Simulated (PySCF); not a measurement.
**Run report: Si2H6O3F, EPR calculation**

Si2H6O3F, multiplicity 2, computed with UKS B3LYP, pcH-1 on F H O Si, non-relativistic, mean-field spin-orbit, GIAO (PySCF 2.14.0).

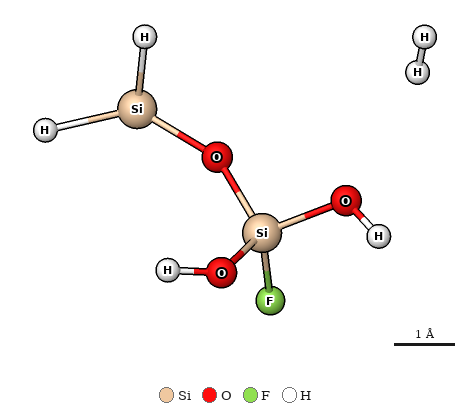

**Figure 1.** The structure (ball-and-stick view, seen at a tilt). Bond lengths as drawn: F–Si 1.59 Å, H–H 0.82 Å, H–O 0.94 Å, H–Si 1.55 to 1.59 Å and O–Si 1.59 to 1.63 Å.

**Key numbers**

| quantity | value |
| --- | --- |
| outcome | converged |
| total energy | −908.304704 hartree |
| ⟨S²⟩ | 0.751 |
| isotropic g | 2.0023 |
| hardware | 1 CPU thread, shared host |
| wall time | 54 s |
| peak memory | 0.73 GiB |

**Input file**
```
{"job": {"kind": "epr", "basis": "pcH-1"}, "charge": 0, "multiplicity": 2, "parts": [{"atoms": "0-10", "charge": 0, "multiplicity": 1}, {"atoms": "11-11", "charge": 0, "multiplicity": 2}]}
Si     1.538418    -0.155858     1.045933
O      0.032644    -0.256125     0.454205
Si    -1.299859     0.393731    -0.235232
O      2.158467    -1.620209     0.931934
F      1.443674     0.366141     2.545409
O      2.589002     0.785677     0.258729
H      1.835882    -4.249723    -0.865771
H     -1.257537    -0.393165    -1.565373
H     -1.553490     1.861841    -0.791917
H      3.057280    -1.731187     1.180365
H      2.412169     1.505461    -0.323576
H      1.727383    -3.819556    -0.171976
```

The first line tells a small driver script what to run in PySCF; the rest is the geometry in Å.

Run as:
```bash
OMP_NUM_THREADS=1 python <driver script> task.json out
```

**Output**
```
UKS, coarse grid
  cycle   1  E = -907.99790056  |g| = 9.82e-01
  cycle   2  E = -907.48860156  |g| = 1.54e+00
  cycle   3  E = -908.29239896  |g| = 1.84e-01
  cycle   4  E = -908.30303059  |g| = 7.35e-02
  cycle   5  E = -908.30465995  |g| = 9.43e-03
  cycle   6  E = -908.30468977  |g| = 4.24e-03
  cycle   7  E = -908.30469663  |g| = 1.69e-03
  cycle   8  E = -908.30469781  |g| = 4.29e-04
UKS, final grid
  cycle   1  E = -908.30470347  |g| = 5.27e-04
  cycle   2  E = -908.30470336  |g| = 8.16e-04
  cycle   3  E = -908.30470355  |g| = 5.27e-05
  cycle   4  E = -908.30470355  |g| = 1.80e-05
E = -908.30470355 Eh   <S^2> = 0.7512 (exact 0.7500)
g shifts (ppm)      1          2          3
  rmc          -150       -150       -150
  gc             62         20         63
  oz_so       -1342       -141       1874
  total       -1430       -271       1787
hyperfine (MHz)  atom isotope    a_iso     a_fc   dipolar eigenvalues
    0  29Si     -13.28     -13.31     -3.33      1.58      1.74
    1   17O     -54.47     -54.43    -25.44     11.74     13.69
    2  29Si    -754.59    -755.64   -147.97     72.20     75.77
    3   17O      -1.43      -1.43     -0.47      0.18      0.29
    4   19F      -2.46      -2.45     -0.48     -0.28      0.76
    5   17O      -0.44      -0.44     -0.94      0.43      0.51
    6    1H       0.00       0.00     -0.38     -0.38      0.76
    7    1H      78.76      78.75     -6.74     -0.39      7.13
    8    1H     160.83     160.83     -7.11      0.12      6.98
    9    1H       0.64       0.64     -0.65     -0.55      1.21
   10    1H      -0.15      -0.15     -1.19     -0.62      1.82
   11    1H       0.01       0.01     -0.49     -0.48      0.97
```

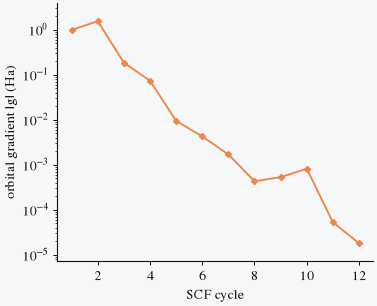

**Figure 2.** Convergence of the self-consistent field: orbital gradient |g| against the SCF cycle. All cycles printed in the log are drawn one after another.

Hardware: one thread of Arm Neoverse V1. The machine was shared with other jobs.
